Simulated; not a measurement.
# States layer by layer in five layers of PbF₂(111)

The density of states of five layers of PbF₂(111), projected onto the atoms of each layer (PBE, 6 × 6 k-points in the plane). Symbols along the top name the layers, the dashed line is the valence edge. The brightest or darkest 1 % of values share one colour.

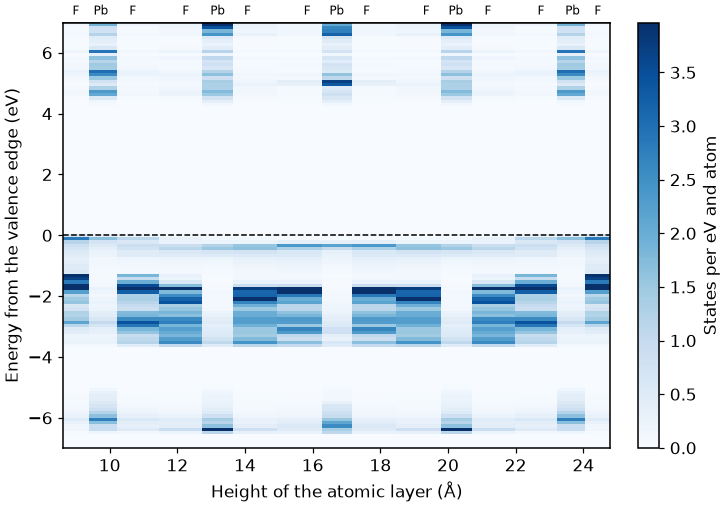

On this mesh of k-points the gap is 4.22 eV, and no layer has states in it. In the top 1 eV of the valence band the F layers at 9.0 and 24.4 Å have the most states per atom (0.85 per eV), in the lowest 1 eV of the conduction band the Pb layer at 16.7 Å (1.13). Spin–orbit coupling is left out.

Values given without a source come from calculations.

Cost of the run (relaxation of atoms and DOS, PBE, PbF2, 15 atoms, k-mesh 6×6×1, cutoff 420 eV): 64 s of wall time on 4 threads of Arm Neoverse V1, shared host.
